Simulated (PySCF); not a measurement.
**C$_{4}$H$_{6}$N$_{2}$Si (SMILES C[Si](C)(C#N)C#N): density, localisation and related maps**

```xyz
13

Si    0.2072   -0.0062    0.1481
C     0.2943   -0.0166    2.0076
N     0.2986   -0.0210    3.1670
C     1.9806   -0.0172   -0.4166
N     3.0704   -0.0173   -0.8119
C    -0.5893    1.5767   -0.4138
H    -0.5834    1.6319   -1.5132
H    -0.0485    2.4481   -0.0168
H    -1.6323    1.6227   -0.0654
C    -0.6149   -1.5716   -0.4264
H    -1.6408   -1.6327   -0.0327
H    -0.0540   -2.4513   -0.0778
H    -0.6575   -1.5976   -1.5259
```

Geometry: PBE0-D3(BJ)/def2-SVP.

The calculation used PBE0/pcSseg-1, SCF density, gas phase, non-relativistic (PySCF 2.14.0).

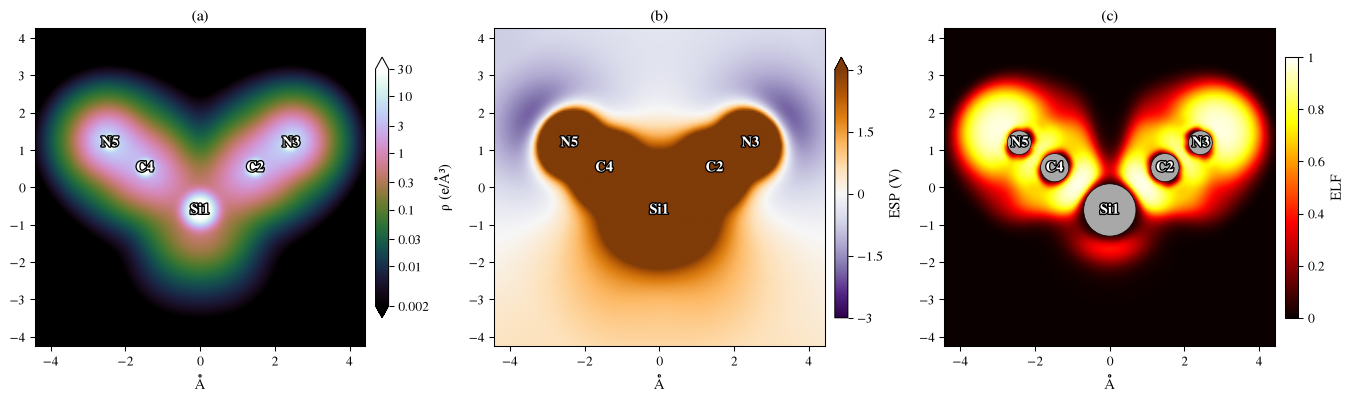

Figure 1. (a) electron density; (b) electrostatic potential; (c) electron localisation function on the plane of atoms C2, Si1 and C4. Grey discs cover the atomic cores in the ELF map.

### What does the map show?

The section cuts through Si, C and N sites.
C–N (1.16 Å): ρ is about 3.5 e/Å³ halfway; the ELF peaks at about 0.85 between the atoms; a multiple bond.
C–Si (1.86 Å): ρ is about 0.9 e/Å³ halfway; the ELF peaks at about 1 between the atoms: a covalent bond.
The ELF also peaks beside N3 and N5, away from the bonds: lone-pair regions.
In this plane, outside the dense part of the molecule, the potential is most negative (−1.9 V) near N3 and N5.

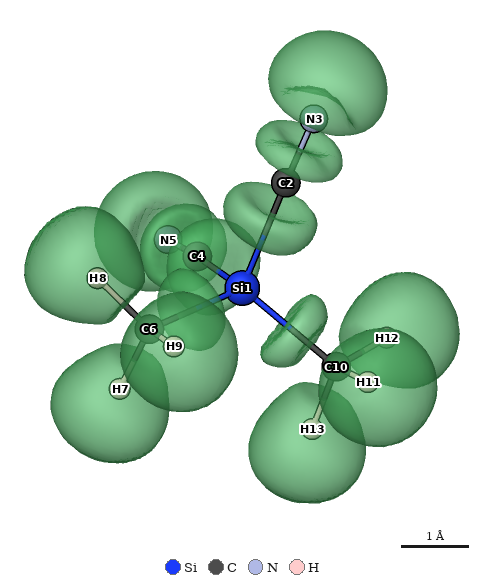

Figure 2. Isosurface of the ELF at 0.8 (green), seen at a tilt. Only the valence region is drawn (cores and ρ < 0.01 e/Å³ removed).

### Describe the localisation domains.

At this value the surface marks out two regions between bonded C–N atoms (shared pairs), four regions between bonded C–Si atoms (shared pairs), six regions around hydrogen nuclei and two lobes on N, pointing away from the bonds (lone pairs).

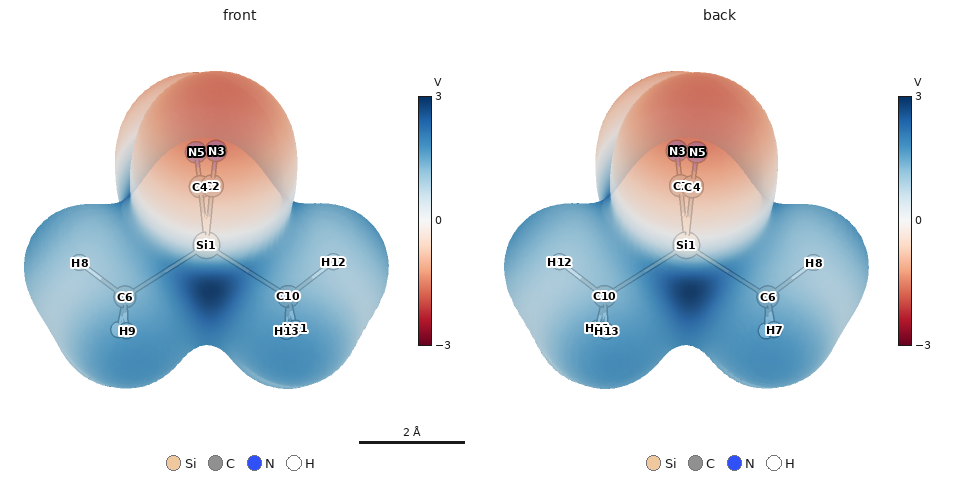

Figure 3. The molecular electrostatic potential painted on the density surface at 0.004 e/bohr³, seen from the front and from behind; red is negative and blue positive.

### Where is the surface potential most negative and most positive?

The most negative region (about −1.8 V) lies over N3 and N5, the most positive (about +2.8 V) over Si1.

Cost: the PBE0/pcSseg-1 NMR shielding run behind this (13 atoms in its input) took 22 s (wall time) on one thread of Arm Neoverse V1, with a peak memory of 0.88 GiB. The host was shared with other jobs, which can slow a run.
